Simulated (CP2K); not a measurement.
**[BF4]− (tetrafluoroborate) at revPBE-D3(BJ)/TZV2P-MOLOPT-PBE-GTH (core potential)**

What is the energy change on altering one bond length of [BF4]− (tetrafluoroborate) at revPBE-D3(BJ)/TZV2P-MOLOPT-PBE-GTH (core potential)? 

Program for the calculation: CP2K 2026.2.

### Step 1. The structure to begin with

The species is [BF4]− (5 atoms), meant as a singlet with charge -1. As SMILES, `F[B-](F)(F)F`. The coordinates come from a PBE0-D4/def2-TZVPD relaxation.

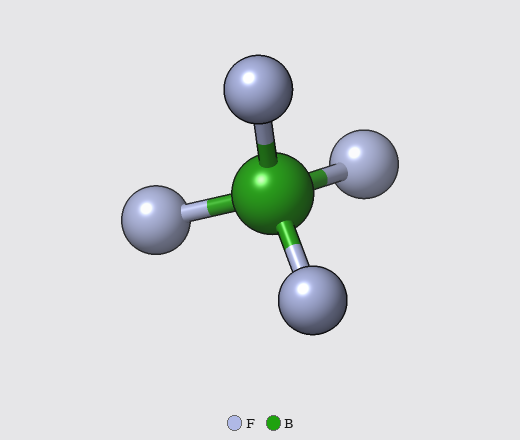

The structure, seen from a chosen angle (fluorine light blue, boron green).

### Step 2. A single-point energy at revPBE-D3(BJ)/TZV2P-MOLOPT-PBE-GTH (core potential)

job.inp

```
&force_eval
  method Quickstep
  &dft
    basis_set_file_name BASIS_MOLOPT_UZH
    potential_file_name POTENTIAL_UZH
    charge -1
    multiplicity 1
    &qs
      method GPW
      eps_default 1.0E-10
    &end
    &mgrid
      cutoff 400
      rel_cutoff 50
      ngrids 4
    &end
    &poisson
      periodic NONE
      poisson_solver WAVELET
    &end
    &scf
      scf_guess ATOMIC
      eps_scf 1.0E-06
      max_scf 40
      &ot ON
        minimizer CG
        preconditioner FULL_SINGLE_INVERSE
      &end
      &outer_scf
        eps_scf 1.0E-06
        max_scf 8
      &end
    &end
    &xc
      &xc_functional
        &pbe
          parametrization REVPBE
        &end
      &end
      &vdw_potential
        potential_type PAIR_POTENTIAL
        &pair_potential
          type DFTD3(BJ)
          parameter_file_name dftd3.dat
          reference_functional revPBE
          r_cutoff 15
        &end
      &end
    &end
    &print
      &moments
        periodic F
        reference COM
        max_moment 1
      &end
      &mo_cubes
        nlumo 5
        nhomo -1
        write_cube F
      &end
      &hirshfeld OFF
      &end
    &end
  &end
  &subsys
    &cell
      abc [angstrom] 12.2 12.2 12.2
      periodic NONE
    &end
    &coord
      SCALED T
      F    0.50817213   0.48197951   0.57925000
      B    0.51285246   0.48527459   0.46417623
      F    0.59063115   0.40896311   0.42669262
      F    0.40936885   0.45911885   0.42075000
      F    0.54323770   0.59103689   0.42997131
    &end
    &kind F
      basis_set TZV2P-MOLOPT-PBE-GTH-q7
      potential GTH-PBE-q7
    &end
    &kind B
      basis_set TZV2P-MOLOPT-PBE-GTH-q3
      potential GTH-PBE-q3
    &end
  &end
&end

&global
  project job
  run_type ENERGY
  print_level MEDIUM
&end
```

Started as:

```
$ OMP_NUM_THREADS=1 cp2k.psmp job.inp > job.out
```

The program printed:

```text
CP2K| version string:                                       CP2K version 2026.2
[...]
 GLOBAL| Method name                                                        CP2K
[...]
 GLOBAL| Run type                                                         ENERGY
[...]
 DFT| Spin restricted Kohn-Sham (RKS) calculation                            RKS
 DFT| Multiplicity                                                             1
[...]
 DFT| Charge                                                                  -1
[...]
 FUNCTIONAL| PBE:
[...]
 QS| Method:                                                                 GPW
[...]
 QS| Density cutoff [a.u.]:                                                200.0
[...]
 QS| Relative density cutoff [a.u.]:                                        25.0
[...]
                             - Atoms:                                          5
[...]
                             - Spherical basis functions:                    145
[...]
 Number of electrons:                                                         32
[...]
     1 OT CG       0.80E-01    5.9     0.08717642       -98.2283816644 -9.82E+01
[...]
    21 OT CG       0.75E-01    4.8     0.00000052      -100.1894715253 -1.26E-10
  *** SCF run converged in    21 steps ***
[...]
  Overlap energy of the core charge distribution:               0.00000054256225
  Self energy of the core charge distribution:               -263.46751957127009
  Core Hamiltonian energy:                                     75.14402177705900
  Hartree energy:                                             108.34571793303734
  Exchange-correlation energy:                                -20.20672712334570
  Dispersion energy:                                           -0.00496508336253
  Total energy:                                              -100.18947152531976
[...]
                     Mulliken Population Analysis
 #  Atom  Element  Kind  Atomic population                           Net charge
       1     F        1          7.395637                             -0.395637
       2     B        2          2.417065                              0.582935
       3     F        1          7.395802                             -0.395802
       4     F        1          7.396252                             -0.396252
       5     F        1          7.395244                             -0.395244
 # Total charge                             32.000000                 -1.000000
[...]
  Dipole moment [Debye]
    X=  0.1601671E-02 Y=  0.1113707E-02 Z=  0.4767190E-03  Total=      0.0020082
[...]
 HOMO - LUMO gap [eV] :    9.794793
 ENERGY| Total FORCE_EVAL ( QS ) energy [hartree]           -100.189471525319760
[...]
```

Run time: 2.9 min. Hardware: 1 thread of Arm Neoverse N1, shared host; peak memory 1.2 GiB.

### Step 3. The distorted shape at the same level

mol.inp

```
&FORCE_EVAL
  METHOD QS
  &DFT
    BASIS_SET_FILE_NAME BASIS_MOLOPT_UZH
    POTENTIAL_FILE_NAME POTENTIAL_UZH
    CHARGE -1
    &QS
      METHOD GPW
      EPS_DEFAULT 1.0E-10
    &END QS
    &MGRID
      CUTOFF 400
      REL_CUTOFF 50
      NGRIDS 4
    &END MGRID
    &POISSON
      PERIODIC NONE
      POISSON_SOLVER WAVELET
    &END POISSON
    &SCF
      SCF_GUESS ATOMIC
      EPS_SCF 1.0E-06
      MAX_SCF 50
      &OT
        MINIMIZER DIIS
        PRECONDITIONER FULL_SINGLE_INVERSE
      &END OT
      &OUTER_SCF
        EPS_SCF 1.0E-06
        MAX_SCF 8
      &END OUTER_SCF
    &END SCF
    &XC
      &XC_FUNCTIONAL
        &PBE
          PARAMETRIZATION REVPBE
        &END PBE
      &END XC_FUNCTIONAL
      &VDW_POTENTIAL
        POTENTIAL_TYPE PAIR_POTENTIAL
        &PAIR_POTENTIAL
          TYPE DFTD3(BJ)
          PARAMETER_FILE_NAME dftd3.dat
          REFERENCE_FUNCTIONAL revPBE
          R_CUTOFF 15
        &END PAIR_POTENTIAL
      &END VDW_POTENTIAL
    &END XC
    &PRINT
      &MOMENTS
        PERIODIC F
        REFERENCE COM
        MAX_MOMENT 1
      &END MOMENTS
      &MO_CUBES
        NLUMO 5
        NHOMO -1
        WRITE_CUBE F
      &END MO_CUBES
      &HIRSHFELD OFF
      &END HIRSHFELD
    &END PRINT
  &END DFT
  &SUBSYS
    &CELL
      ABC 12.6 12.6 12.6
      PERIODIC NONE
    &END CELL
    &COORD
      F     -0.085652    -0.060301     2.105996
      B      0.000000     0.000000     0.000100
      F      0.948900    -0.931000    -0.457200
      F     -1.262500    -0.319100    -0.529700
      F      0.370700     1.290300    -0.417200
    &END COORD
    &TOPOLOGY
      &CENTER_COORDINATES
      &END CENTER_COORDINATES
    &END TOPOLOGY
    &KIND F
      BASIS_SET TZV2P-MOLOPT-PBE-GTH-q7
      POTENTIAL GTH-PBE-q7
    &END KIND
    &KIND B
      BASIS_SET TZV2P-MOLOPT-PBE-GTH-q3
      POTENTIAL GTH-PBE-q3
    &END KIND
  &END SUBSYS
&END FORCE_EVAL
&GLOBAL
  PROJECT mol
  RUN_TYPE ENERGY
  PRINT_LEVEL MEDIUM
&END GLOBAL
```

Started as:

```
$ OMP_NUM_THREADS=1 cp2k.psmp -i mol.inp -o mol.out
```

The program printed:

```text
CP2K| version string:                                       CP2K version 2026.2
[...]
 GLOBAL| Method name                                                        CP2K
[...]
 GLOBAL| Run type                                                         ENERGY
[...]
 DFT| Spin restricted Kohn-Sham (RKS) calculation                            RKS
 DFT| Multiplicity                                                             1
[...]
 DFT| Charge                                                                  -1
[...]
 FUNCTIONAL| PBE:
[...]
 QS| Method:                                                                 GPW
[...]
 QS| Density cutoff [a.u.]:                                                200.0
[...]
 QS| Relative density cutoff [a.u.]:                                        25.0
[...]
                             - Atoms:                                          5
[...]
                             - Spherical basis functions:                    145
[...]
 Number of electrons:                                                         32
[...]
     1 OT DIIS     0.80E-01    7.1     0.08576763       -98.7781848148 -9.88E+01
[...]
    22 OT DIIS     0.80E-01    6.2     0.00000071      -100.1260610669 -3.57E-10
  *** SCF run converged in    22 steps ***
[...]
  Overlap energy of the core charge distribution:               0.00000040642606
  Self energy of the core charge distribution:               -263.46751957127009
  Core Hamiltonian energy:                                     74.55245792911522
  Hartree energy:                                             108.83314311497595
  Exchange-correlation energy:                                -20.03929169227883
  Dispersion energy:                                           -0.00485125391516
  Total energy:                                              -100.12606106694683
[...]
                     Mulliken Population Analysis
 #  Atom  Element  Kind  Atomic population                           Net charge
       1     F        1          7.625115                             -0.625115
       2     B        2          2.273313                              0.726687
       3     F        1          7.367261                             -0.367261
       4     F        1          7.367274                             -0.367274
       5     F        1          7.367037                             -0.367037
 # Total charge                             32.000000                 -1.000000
[...]
  Dipole moment [Debye]
    X=  0.1260204E+00 Y=  0.8775852E-01 Z= -0.3105109E+01  Total=      3.1089036
[...]
 HOMO - LUMO gap [eV] :    5.757886
 ENERGY| Total FORCE_EVAL ( QS ) energy [hartree]           -100.126061066946832
[...]
```

Run time: 2.3 min. Hardware: 1 thread of Arm Neoverse N1, shared host; peak memory 1.4 GiB.

### Step 4. Summary of results

Level: revPBE-D3(BJ)/TZV2P-MOLOPT-PBE-GTH (core potential).

```
                                                              quantity          value
                                             first shape: total energy  -100.18947 Eh
                                              first shape: HOMO energy       -2.49 eV
                                              first shape: LUMO energy        7.30 eV
    first shape: HOMO–LUMO gap (to an unbound level, set by the basis)        9.79 eV
                                        first shape: dispersion energy  -13.04 kJ/mol
                                         distorted shape: total energy  -100.12606 Eh
                                          distorted shape: HOMO energy       -1.25 eV
                                          distorted shape: LUMO energy        4.51 eV
distorted shape: HOMO–LUMO gap (to an unbound level, set by the basis)        5.76 eV
                                    distorted shape: dispersion energy  -12.74 kJ/mol
     energy change with the F1–B2 bond stretched from 1.406 to 2.108 Å       1.725 eV
```

With the F1–B2 bond stretched from 1.406 to 2.108 Å the energy rises by 1.73 eV (40 kcal/mol). The first shape isn't relaxed at this level, so the change isn't measured from a minimum.
